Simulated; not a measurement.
**The Bi2Te2Se quintuple layer monolayer under a gate**

Wanted: Fermi level and gate voltage of the Bi2Te2Se quintuple layer monolayer as it is charged.

Calculated with an electronic-structure code; plane-wave DFT, PBE-D3(BJ), built-in PAW, in the first sound run; inputs show where later runs differ.

## 1. The structure

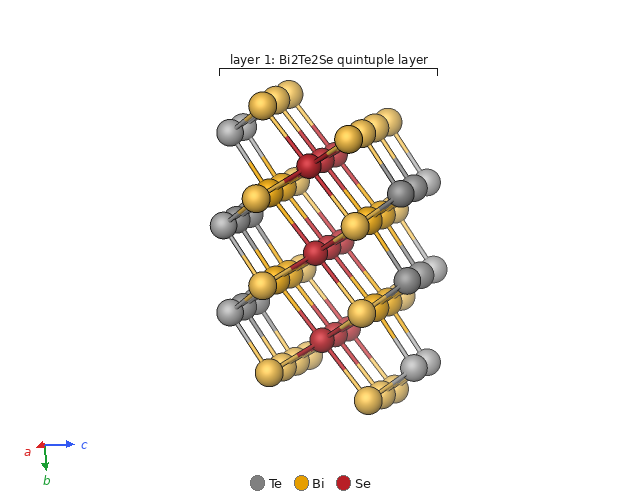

The starting structure, seen from the side, with the c axis across the page (tellurium grey, bismuth orange, selenium red). 2×2×1 cells are drawn. Some periodic images of atoms are drawn too.

The cell holds 5 atoms: 2 Te, 2 Bi and 1 Se. Its edges and angles: a = 4.350 Å, b = 4.350 Å, c = 45.400 Å, α = 90.0°, β = 90.0°, γ = 120.0°. Vacuum lies along c.

## 2. Relaxing the slab

The starting cell is a guess, so the in-plane lattice and the atoms are relaxed first, with the slab cut off from its images along the normal.

input.yaml reads:

```yaml
crystal:
  lattice:
    - [4.35, 0.0, 0.0]
    - [-2.175, 3.7672105065, 0.0]
    - [0.0, 0.0, 45.4000000022]
  atoms:
    - { symbol: Te, position: [0.3333333333, 0.6666666667, 0.4207048458] }
    - { symbol: Bi, position: [0.6666666667, 0.3333333333, 0.4570484581] }
    - { symbol: Se, position: [0.0, 0.0, 0.5] }
    - { symbol: Bi, position: [0.3333333333, 0.6666666667, 0.5429515419] }
    - { symbol: Te, position: [0.6666666667, 0.3333333333, 0.5792951542] }
  periodic: [true, true, false]
kpoints:
  mp_grid: { grid: [12, 12, 1] }
hamiltonian:
  xc: pbe
  dispersion: d3bj
scf:
  occupations: { method: fermi_dirac, width: 0.05 }
  convergence: { dr2_threshold: 1.0e-09 }
relax:
  f_tol: 0.004
  max_steps: 90
  cell: {}
output:
  write_potential: true
  write_density: true
  volumetric_format: npy
```

Launch:

```sh
> dft run input.yaml --threads 4 --pin off --max-ram 16384MiB --backend cpu --events-out ev --progress --plain --runs-dir out
```

Numbers of over 12 decimals in the logs are rounded to 6 here.

What it wrote:

```text
Warning: relax.cell: scf.convergence.dr2_threshold = 1e-9 eV is looser than the 1.69010275792e-10 eV advised for a relaxation that steers and ends on the stress (1e-10 eV for each atom of the cell: 5, times the square of relax.cell.stress_2d_tol = 0.05 N/m over 17.2 Å (the atoms' height at the walk's start and 5 Å past either face), 2.907e-2 GPa, over a crystal's default 0.05). What an SCF threshold leaves in a stress goes as its square root, and in the free energy as the threshold itself, and one threshold admits the most on a small cell: [figures from the program's tests cut] Set scf.convergence.dr2_threshold to 1.69010275792e-10 eV or tighter. [rest of the remark cut]
Engine: dft, aarch64-unknown-linux-gnu
Pseudopotentials: kind: paw
Pseudopotential: Te, paw, valence charge 16, recommended cutoff 420 eV (normal), Te.paw
Pseudopotential: Bi, paw, valence charge 15, recommended cutoff 420 eV (normal), Bi.paw
Pseudopotential: Se, paw, valence charge 16, recommended cutoff 420 eV (normal), Se.paw
Functional definition: PBE
  parameter kappa = 0.804
  parameter beta = 0.066725
  exchange = pbe_x(kappa = kappa, mu = beta*pi^2/3)
  correlation = pbe_c(beta = beta)
Crystal: 5 atoms, lattice volume = 743.986 Å³
Basis set: ecut = 420 eV, 14629 PW (Γ), exchange–correlation on 60×60×640 points (8 copies of the dense FFT grid, shifted against one another)
Bands: 47, of which v1, the nominal top of the filled ones, is band 39 counted from 1 (38 counted from 0)
Symmetry: 12 space group operations
Space group: P-3m1 (ITA 164), of the structure as read, at distance tolerance 9.1e-5 Å
k-points: 19 of 144
Non-local potential: Te, projectors of the file, l = 0: 2, l = 1: 2, l = 2: 2, l = 3: 2
Non-local potential: Bi, projectors of the file, l = 0: 2, l = 1: 2, l = 2: 2, l = 3: 2
Non-local potential: Se, projectors of the file, l = 0: 2, l = 1: 2, l = 2: 3, l = 3: 1
PAW form: soft (Blöchl's): semilocal exchange-correlation on the pseudo side does not see the compensation charge
PAW one-centre angular grid: Te, 590 points (default); XC on 64 Gauss nodes
PAW one-centre angular grid: Bi, 590 points (default); XC on 64 Gauss nodes
PAW one-centre angular grid: Se, 590 points (default); XC on 64 Gauss nodes
Initial density: superposition of atomic densities (neutral atoms: chi_scale 0, normalization atom), corrected by the library's trained network
Initial wavefunctions: pseudopotential atomic-orbital guess
Functional: x = pbe(κ = 0.804, μ = 0.219515), c = pbe(β = 0.066725)
SCF iter   1: F=—  HF=-44225.164044 eV  |F-HF|=—  |Δ(HF+E_count)|=         —  Δρ=6.69e-4  dr2=2.87e-2  ethr=1.77e-3  ⟨swp⟩=20.5  Hψ=5885  notcnv=0
preconditioner: auto → Resta (q_TF=auto, 1.873 Å⁻¹)  ε∞=1.7  [insulator: Δε(μ)=0.729 eV  Ē_g=8.519 eV  σ=0.050 eV  W_gap=1.00  n_scr=104 (ndim 8)  ℏωp=7.2 eV  f_vac=0.755  D(μ)=0.00/eV (n_scr^D=0)  ε∞_Penn≈1.7  vacuum switching on, ρ_ref=5.3e-3 e/Å³]
SCF iter   2: F=—  HF=-44225.171572 eV  |F-HF|=—  |Δ(HF+E_count)|=   7.53e-3  Δρ=1.09e-3  dr2=8.78e-2  ethr=3.68e-5  ⟨swp⟩=4.2  Hψ=2230  notcnv=0  defer=29
SCF iter   3: F=—  HF=-44225.162594 eV  |F-HF|=—  |Δ(HF+E_count)|=   8.98e-3  Δρ=2.21e-4  dr2=9.39e-4  ethr=3.68e-5  ⟨swp⟩=2.7  Hψ=1191  notcnv=0  defer=29
SCF iter   4: F=—  HF=-44225.163371 eV  |F-HF|=—  |Δ(HF+E_count)|=   7.77e-4  Δρ=1.15e-4  dr2=1.22e-4  ethr=1.20e-6  ⟨swp⟩=3.0  Hψ=1631  notcnv=0  defer=29
SCF iter   5: F=—  HF=-44225.163520 eV  |F-HF|=—  |Δ(HF+E_count)|=   1.49e-4  Δρ=4.60e-5  dr2=1.35e-5  ethr=1.56e-7  ⟨swp⟩=3.9  Hψ=1782  notcnv=0  defer=29
SCF iter   6: F=—  HF=-44225.163566 eV  |F-HF|=—  |Δ(HF+E_count)|=   4.58e-5  Δρ=1.15e-5  dr2=2.40e-6  ethr=1.73e-8  ⟨swp⟩=3.4  Hψ=1825  notcnv=0  defer=29
SCF iter   7: F=—  HF=-44225.163723 eV  |F-HF|=—  |Δ(HF+E_count)|=   1.58e-4  Δρ=3.70e-6  dr2=1.07e-7  ethr=3.08e-9  ⟨swp⟩=3.2  Hψ=1823  notcnv=0  defer=29
SCF iter   8: F=—  HF=-44225.163724 eV  |F-HF|=—  |Δ(HF+E_count)|=   3.17e-7  Δρ=1.09e-6  dr2=7.46e-9  ethr=1.37e-10  ⟨swp⟩=2.9  Hψ=1543  notcnv=0  defer=29
SCF iter   9: F=-44225.163724 eV  HF=-44225.163724 eV  |F-HF|=3.26e-9  |Δ(HF+E_count)|=   3.98e-8  Δρ=2.21e-7  dr2=3.37e-10  ethr=1.28e-12  ⟨swp⟩=12.5  Hψ=6738  notcnv=0
SCF 1 converged in 9 iterations: F = -44225.163724 eV  dr2 = 3.37e-10
  greatest PAW one-centre occupation: 1.000 electrons in one spin orbital (limit 2), on the Se atom at site 2 (counted from 0), in its partial waves of l = 2
relax step   1: F+E_penalty+E_count = -44225.16372370 eV  Δ(F+E_penalty+E_count) = +0.000e0 eV  max|allowed force component| = 9.965e-1 eV/Å  Δτ_max = 0.0000 Å  P = -0.842 N/m  Ω = 743.986 Å³  fix = [c, alpha, beta]  reactions: c -0.000 N/m  (9 SCF iters, accepted)
Crystal: 5 atoms, lattice volume = 728.642 Å³
Basis set: ecut = 420 eV, 14185 PW (Γ), exchange–correlation on 60×60×640 points (8 copies of the dense FFT grid, shifted against one another)
Initial density: handed on by an earlier stage of this run
Initial wavefunctions: those handed on with the density
iter 1 solved again at ethr=1.01e-3 eV; its pass at ethr=3.10e-3 eV (dr2=7.88e-1 eV) is discarded
SCF iter   1: F=—  HF=-44225.294767 eV  |F-HF|=—  |Δ(HF+E_count)|=         —  Δρ=3.10e-3  dr2=7.83e-1  ethr=1.01e-3  ⟨swp⟩=2.4  Hψ=5150  notcnv=0
preconditioner: auto → Resta (q_TF=auto, 1.880 Å⁻¹)  ε∞=1.7  [insulator: Δε(μ)=0.969 eV  Ē_g=8.509 eV  σ=0.050 eV  W_gap=1.00  n_scr=104 (ndim 8)  ℏωp=7.3 eV  f_vac=0.754  D(μ)=0.00/eV (n_scr^D=0)  ε∞_Penn≈1.7  vacuum switching on, ρ_ref=5.3e-3 e/Å³]
SCF iter   2: F=—  HF=-44225.512070 eV  |F-HF|=—  |Δ(HF+E_count)|=   2.17e-1  Δρ=6.77e-3  dr2=3.49e0  ethr=1.00e-3  ⟨swp⟩=5.8  Hψ=2220  notcnv=0  defer=14  recentre
SCF iter   3: F=—  HF=-44225.215201 eV  |F-HF|=—  |Δ(HF+E_count)|=   2.97e-1  Δρ=1.60e-3  dr2=1.07e-1  ethr=1.00e-3  ⟨swp⟩=4.5  Hψ=1540  notcnv=0  defer=28
SCF iter   4: F=—  HF=-44225.199881 eV  |F-HF|=—  |Δ(HF+E_count)|=   1.53e-2  Δρ=5.98e-4  dr2=3.09e-3  ethr=1.37e-4  ⟨swp⟩=3.5  Hψ=1441  notcnv=0  defer=28
SCF iter   5: F=—  HF=-44225.199860 eV  |F-HF|=—  |Δ(HF+E_count)|=   2.10e-5  Δρ=1.53e-4  dr2=1.43e-4  ethr=3.96e-6  ⟨swp⟩=3.0  Hψ=1434  notcnv=0  defer=28
SCF iter   6: F=—  HF=-44225.199962 eV  |F-HF|=—  |Δ(HF+E_count)|=   1.02e-4  Δρ=4.96e-5  dr2=1.24e-5  ethr=1.84e-7  ⟨swp⟩=3.0  Hψ=1699  notcnv=0  defer=28
SCF iter   7: F=—  HF=-44225.199987 eV  |F-HF|=—  |Δ(HF+E_count)|=   2.53e-5  Δρ=1.56e-5  dr2=2.03e-6  ethr=1.60e-8  ⟨swp⟩=3.1  Hψ=1753  notcnv=0  defer=28
SCF iter   8: F=—  HF=-44225.200143 eV  |F-HF|=—  |Δ(HF+E_count)|=   1.55e-4  Δρ=3.15e-6  dr2=7.42e-8  ethr=2.60e-9  ⟨swp⟩=2.5  Hψ=1640  notcnv=0  defer=28
[...]
SCF iter   3: F=—  HF=-44225.298871 eV  |F-HF|=—  |Δ(HF+E_count)|=   5.12e-2  Δρ=7.18e-4  dr2=1.76e-2  ethr=1.99e-4  ⟨swp⟩=4.3  Hψ=1556  notcnv=0  defer=27
SCF iter   4: F=—  HF=-44225.295862 eV  |F-HF|=—  |Δ(HF+E_count)|=   3.01e-3  Δρ=2.34e-4  dr2=4.14e-4  ethr=2.25e-5  ⟨swp⟩=2.9  Hψ=1225  notcnv=0  defer=27
SCF iter   5: F=—  HF=-44225.295862 eV  |F-HF|=—  |Δ(HF+E_count)|=   5.06e-7  Δρ=5.09e-5  dr2=2.73e-5  ethr=5.30e-7  ⟨swp⟩=3.0  Hψ=1475  notcnv=0  defer=27
SCF iter   6: F=—  HF=-44225.295857 eV  |F-HF|=—  |Δ(HF+E_count)|=   4.63e-6  Δρ=2.08e-5  dr2=5.41e-6  ethr=3.50e-8  ⟨swp⟩=2.9  Hψ=1758  notcnv=0  defer=27
SCF iter   7: F=—  HF=-44225.296015 eV  |F-HF|=—  |Δ(HF+E_count)|=   1.58e-4  Δρ=6.09e-6  dr2=5.41e-7  ethr=6.94e-9  ⟨swp⟩=2.9  Hψ=1793  notcnv=0  defer=27
SCF iter   8: F=—  HF=-44225.296016 eV  |F-HF|=—  |Δ(HF+E_count)|=   1.32e-7  Δρ=1.25e-6  dr2=1.31e-8  ethr=6.93e-10  ⟨swp⟩=3.1  Hψ=1357  notcnv=0  defer=27
SCF iter   9: F=-44225.296016 eV  HF=-44225.296016 eV  |F-HF|=1.50e-9  |Δ(HF+E_count)|=   1.64e-8  Δρ=3.68e-7  dr2=6.16e-10  ethr=1.28e-12  ⟨swp⟩=10.3  Hψ=7572  notcnv=0
SCF 3 converged in 9 iterations: F = -44225.296016 eV  dr2 = 6.16e-10
relax step   3: F+E_penalty+E_count = -44225.29601563 eV  Δ(F+E_penalty+E_count) = -9.587e-2 eV  max|allowed force component| = 3.250e-2 eV/Å  Δτ_max = 0.0876 Å  P = -0.658 N/m  Ω = 728.264 Å³  energy of the carried Pulay correction = +5.639e-4 eV  fix = [c, alpha, beta]  reactions: c -0.000 N/m  (9 SCF iters, accepted)
[...]
relax step   4: F+E_penalty+E_count = -44225.29987015 eV  Δ(F+E_penalty+E_count) = -3.855e-3 eV  max|allowed force component| = 1.324e-2 eV/Å  Δτ_max = 0.0102 Å  P = -0.241 N/m  Ω = 721.776 Å³  energy of the carried Pulay correction = +8.001e-4 eV  fix = [c, alpha, beta]  reactions: c -0.000 N/m  (8 SCF iters, accepted)
[...]
relax step   5: F+E_penalty+E_count = -44225.30063987 eV  Δ(F+E_penalty+E_count) = -7.697e-4 eV  max|allowed force component| = 6.073e-4 eV/Å  Δτ_max = 0.0074 Å  P = +0.004 N/m  Ω = 717.728 Å³  energy of the carried Pulay correction = +9.486e-4 eV  fix = [c, alpha, beta]  reactions: c +0.000 N/m  (7 SCF iters, accepted)
Initial wavefunctions: pseudopotential atomic-orbital guess (no wavefunctions were taken with the density)
iter 1 solved again at ethr=2.06e-6 eV; its pass at ethr=3.10e-3 eV (dr2=1.60e-3 eV) is discarded
SCF iter   1: F=—  HF=-44225.299933 eV  |F-HF|=—  |Δ(HF+E_count)|=         —  Δρ=1.96e-5  dr2=5.09e-7  ethr=2.06e-6  ⟨swp⟩=5.1  Hψ=8658  notcnv=0
eigensolver tolerance schedule: the retry pair's looser diagonalisation over-reported the residual by 3152.20 of it (diagonalisation noise at an unbounded share of the residual, at the tolerance the schedule requests for it); recorded, not acted on — ethr = c·dr2/N_el stays at c = 1.0e-1
preconditioner: auto → Resta (q_TF=auto, 1.885 Å⁻¹)  ε∞=1.7  [insulator: Δε(μ)=0.926 eV  Ē_g=8.601 eV  σ=0.050 eV  W_gap=1.00  n_scr=92 (ndim 8)  ℏωp=7.3 eV  f_vac=0.754  D(μ)=0.00/eV (n_scr^D=0)  ε∞_Penn≈1.7  vacuum switching on, ρ_ref=5.4e-3 e/Å³]
SCF iter   2: F=—  HF=-44225.299688 eV  |F-HF|=—  |Δ(HF+E_count)|=   2.45e-4  Δρ=9.09e-6  dr2=1.08e-7  ethr=6.52e-10  ⟨swp⟩=5.5  Hψ=2989  notcnv=0
SCF iter   3: F=—  HF=-44225.299688 eV  |F-HF|=—  |Δ(HF+E_count)|=   1.69e-7  Δρ=2.26e-6  dr2=8.17e-8  ethr=1.39e-10  ⟨swp⟩=3.0  Hψ=1583  notcnv=0
SCF iter   4: F=—  HF=-44225.299688 eV  |F-HF|=—  |Δ(HF+E_count)|=   2.82e-9  Δρ=1.45e-6  dr2=8.93e-8  ethr=1.05e-10  ⟨swp⟩=2.7  Hψ=1177  notcnv=0
SCF iter   5: F=—  HF=-44225.299688 eV  |F-HF|=—  |Δ(HF+E_count)|=   6.43e-9  Δρ=6.27e-7  dr2=3.76e-9  ethr=1.05e-10  ⟨swp⟩=1.6  Hψ=995  notcnv=0
SCF iter   6: F=-44225.299688 eV  HF=-44225.299688 eV  |F-HF|=1.75e-10  |Δ(HF+E_count)|=  3.71e-10  Δρ=2.16e-7  dr2=2.63e-10  ethr=1.28e-12  ⟨swp⟩=14.1  Hψ=7520  notcnv=0
SCF 6 converged in 6 iterations: F = -44225.299688 eV  dr2 = 2.63e-10
relax step   6: F+E_penalty+E_count = -44225.29968840 eV  Δ(F+E_penalty+E_count) = +9.515e-4 eV  max|allowed force component| = 5.478e-4 eV/Å  Δτ_max = 0.0000 Å  P = +0.004 N/m  Ω = 717.728 Å³  fix = [c, alpha, beta]  reactions: c +0.000 N/m  stress off target by 4.22e-3 N/m on what of the cell is left free  SCF on the basis re-selected at this cell (its energy is not comparable with the rows above)  (6 SCF iters)
basis re-selected at this cell: Δ(F+E_penalty+E_count) = +9.515e-4 eV, ΔP = -0.000 N/m vs the last step (what re-selecting the basis moved, of the pressure what is left beyond the Pulay correction that the steps carried, after the strain that the cell walked since its last selection, with what the two solves' SCF thresholds leave and, on support functions, any second-order correction that the steps lacked; it is no m [...]
WARN: The output density's exchange-correlation potential varies sharply where the density is thin. Do not read a vacuum level from v_tot or v_xc, or from such a field of the output density. On a cell that repeats whose density bears no net charge and no dipole along the vacuum's axis use v_es (v_loc + v_h of the components); under efield.dipole_correction with no amplitude use v_es + v_field, which holds any externa [...]
SCF converged after 6 iterations
Free energy (F): -44225.299688 eV
Harris-Foulkes:  -44225.299688 eV  (|F-HF|=1.75e-10)
Internal energy: -44225.299683 eV  (E = F + TS)
E sigma→0 (E₀):  -44225.299686 eV
Entropy (-TS):   -0.000005 eV (-0.001 meV/atom)
Fermi energy:    -4.851670 eV
--- Per-component energies (eV) ---
  E_band       = -2199.632848
  E_kinetic    = 1081.604733
  E_local      = -297365.516438  (includes V_loc(G=0)·N_el)
  E_nonlocal   = -93.273416
  E_hartree    = 147942.803480
  E_xc         = -656.237834
  E_vxc        = -595.560648  (∫ρ·V_xc dr)
  E_paw        = -32561.330229  (= ΣΔE_a)
  E_vpaw       = -1112.488274  (= ΣTr[D̂ρ^β])
  E_aug_tail   = -0.001827  (compensation charges beyond the density's cutoff)
  E_ewald      = 137428.383111
  E_disp       = -1.731264  (pairwise vdW)
  E_smearing   = -0.000005  (= −TS)
  E_closure    = 0.000000  (closes the sum)
  Σ components = -44225.299688   (vs F -44225.299688, Δ=0.00e0)
--- Forces (eV/Å), atoms counted from 1 ---
  atom   1  Te     0.00000000    -0.00000000     0.00042142
  atom   2  Bi    -0.00000000    -0.00000000    -0.00054785
  atom   3  Se     0.00000000     0.00000000     0.00000000
  atom   4  Bi    -0.00000000     0.00000000     0.00054785
  atom   5  Te     0.00000000     0.00000000    -0.00042142
  max |Σ_I F_I| component: 6.36e-18 eV/Å
--- 2D stress c σ (N/m, compression-positive) ---
        0.004215      -0.000000      -0.000000
       -0.000000       0.004215      -0.000000
       -0.000000      -0.000000       0.000000
  P = ½ c Tr σ = 0.0042 N/m
--- Band table (eV; the first three rows and the last of 19) ---
  k-point 0: bands = [... 35 lower, -6.0157, -5.7797, -5.7203, -5.7203, -4.4549, -3.6032, -3.6032, -2.8801, ... 4 higher]
  k-point 1: bands = [... 35 lower, -6.1044, -5.9807, -5.7361, -5.3805, -4.0603, -3.6025, -3.4847, -2.7871, ... 4 higher]
  k-point 2: bands = [... 35 lower, -6.3615, -5.7938, -5.7780, -5.5566, -3.8628, -3.2258, -3.0855, -2.5446, ... 4 higher]
  k-point 18: bands = [... 35 lower, -7.6061, -6.6993, -5.8560, -5.8560, -3.5104, -2.4521, -2.4521, -1.6165, ... 4 higher]
  the weakly bound empty levels are not read free of the cell's end (no_gap_told)
--- Relaxed structure (5 steps of the walk, 5 accepted, 1 SCFs on fresh bases) ---
  F+E_penalty+E_count = -44225.29968840 eV   max|allowed force component| = 5.478e-4 eV/Å   (the final SCF, on the basis selected at the relaxed cell)
  cell:  # Å, volume = 717.7277 Å³
    - [4.272545, 0, 0]
    - [-2.136272, 3.700132, 0]
    - [0, 0, 45.4000000022]
  atoms:
    - { symbol: Te, position: [0.333333, 0.666667, 0.419990] }
    - { symbol: Bi, position: [0.666667, 0.333333, 0.459195] }
    - { symbol: Se, position: [0, 0, 0.5] }
    - { symbol: Bi, position: [0.333333, 0.666667, 0.540805] }
    - { symbol: Te, position: [0.666667, 0.333333, 0.580010] }
```

It took 67 s on 4 threads of Arm Neoverse V1, shared host; peak memory 1.5 GiB.

Relaxation path:

```csv
step,energy less that of the first step (eV),largest force component (eV/Å),volume (Å³)
1,0.0000,0.9965,743.99
2,-0.0364,0.9364,728.64
3,-0.1323,0.0325,728.26
4,-0.1361,0.0132,721.78
5,-0.1369,0.0006,717.73
6*,-0.1360,0.0005,717.73
```

Relaxation steps marked * repeat the geometry before them on a plane-wave basis chosen anew for their cell, so energy and pressure can jump there.

Forces are held to the 12 operations that the run works with; a distortion that breaks them can't arise in this run.

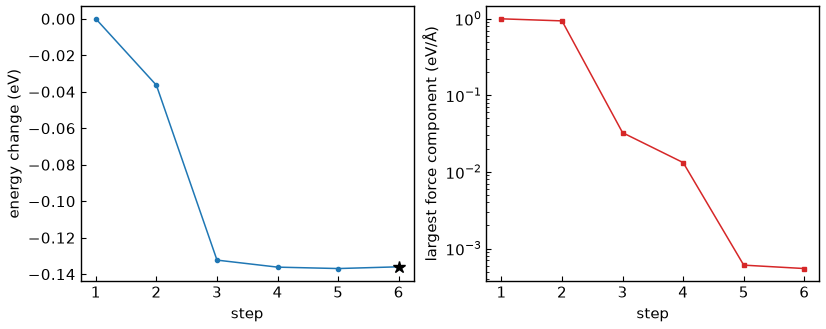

Energy and largest force along the relaxation. Stars mark steps on a basis chosen anew.

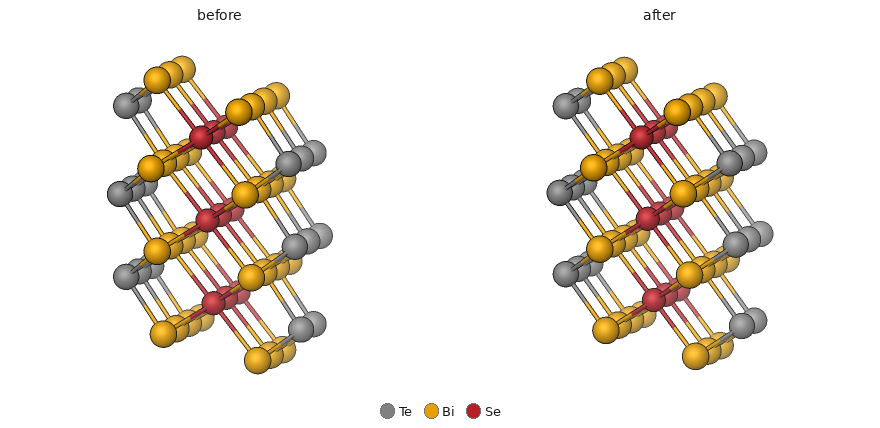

Before and after, at one scale.

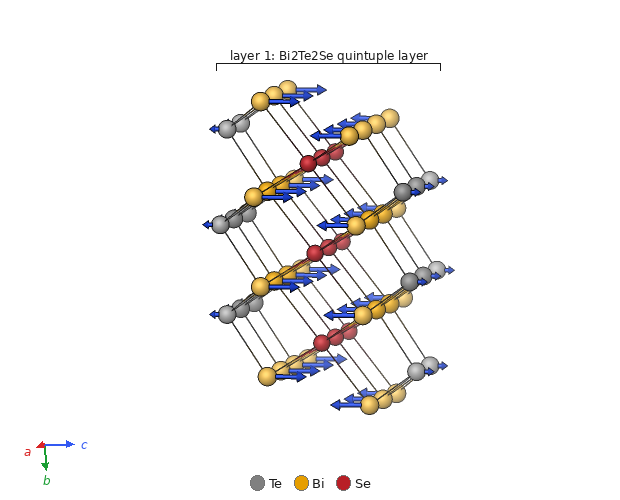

Displacements in the relaxation, exaggerated, measured against the changing cell; the longest in the cell stands for 0.10 Å. 2×2×1 cells are drawn. Some periodic images of atoms are drawn too.

```csv
cell as run,before,after,change
a (Å),4.350,4.273,-1.8 %
b (Å),4.350,4.273,-1.8 %
```

The atoms that moved most (Å, along periodic axes as changes of fractional coordinates times the final cell, across vacuum about the mean position):

```csv
atom,dx,dy,dz,length
Bi4,0.000,0.000,-0.097,0.097
Bi2,0.000,0.000,0.097,0.097
Te1,0.000,0.000,-0.032,0.032
Te5,0.000,0.000,0.032,0.032
```

Final coordinates:

```xyz
5
Lattice="4.2725 0.0000 0.0000 -2.1363 3.7001 0.0000 0.0000 0.0000 45.4000" Properties=species:S:1:pos:R:3
Te    0.0000    2.4668   19.0675
Bi    2.1363    1.2334   20.8475
Se    0.0000    0.0000   22.7000
Bi    0.0000    2.4668   24.5525
Te    2.1363    1.2334   26.3325
```

The lattice constant a goes from 4.350 to 4.273 Å.

(Part 1 of 4 ends here.)

[Logs are printed without paths, hosts, clocks, repeated set-up lines and the standing remarks that a program may print on its own settings, such as how far it seeks lower states.]

[Hosts, paths, dates, database ids (printed as entryN), source tags and the programs' standing remarks are cut or masked in the printed files.]

[Maps of the electrostatic potential energy from the program leave out the sawtooth potential of an applied field or a dipole correction, so their vacuum need not be flat; planar profiles and work functions include it.]
